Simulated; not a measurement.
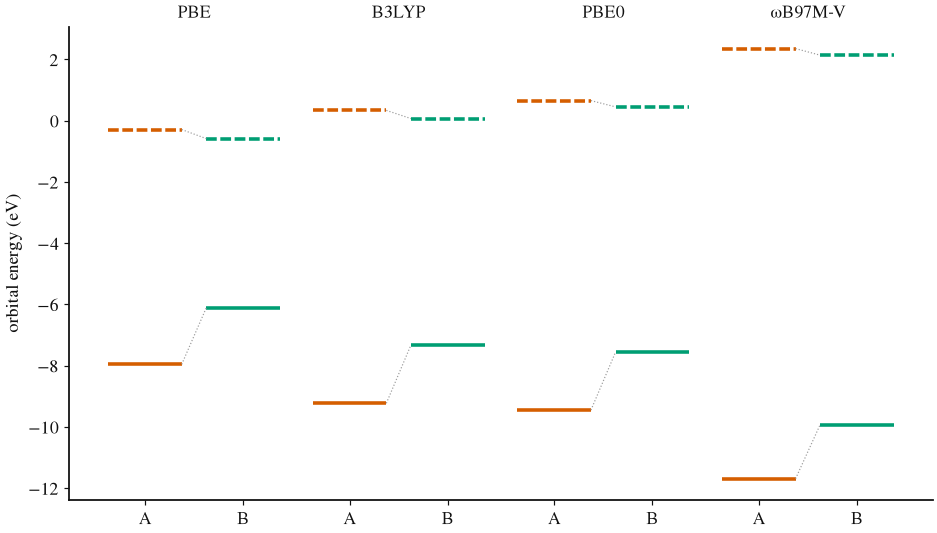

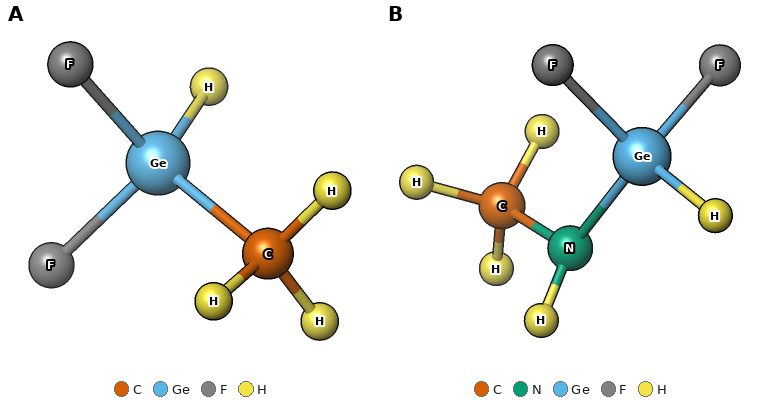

One change: A, CH₄F₂Ge (SMILES [CH3][GeH]([F])[F]), becomes B, CH₅F₂GeN (SMILES C[NH][GeH]([F])[F]). CH₃ on Ge is replaced by CH₄N (bound through N). HOMO (solid) and LUMO (dashed) computed in def2-TZVPP at PBE0-D4/def2-TZVP geometries, both minima by their frequencies, gas phase. Empty levels above zero depend strongly on the basis.

**What does the change do to HOMO and LUMO?**

PBE: the HOMO rises by 1.85 eV, the LUMO falls by 0.30 eV, and the separation goes from 7.67 to 5.53 eV. B3LYP: the HOMO rises by 1.90 eV, the LUMO falls by 0.27 eV, and the separation goes from 9.57 to 7.40 eV. PBE0: the HOMO rises by 1.89 eV, the LUMO falls by 0.20 eV, and the separation goes from 10.11 to 8.01 eV. ωB97M-V: the HOMO rises by 1.76 eV, the LUMO falls by 0.22 eV, and the separation goes from 14.05 to 12.07 eV.

**Do the functionals agree on the effect?**

They agree on the direction for both levels; the HOMO shift lies between 1.76 and 1.90 eV and the LUMO shift between −0.30 and −0.20 eV, while the separations themselves differ by up to 6.5 eV between functionals.

Caveats: one conformer of each flexible molecule.
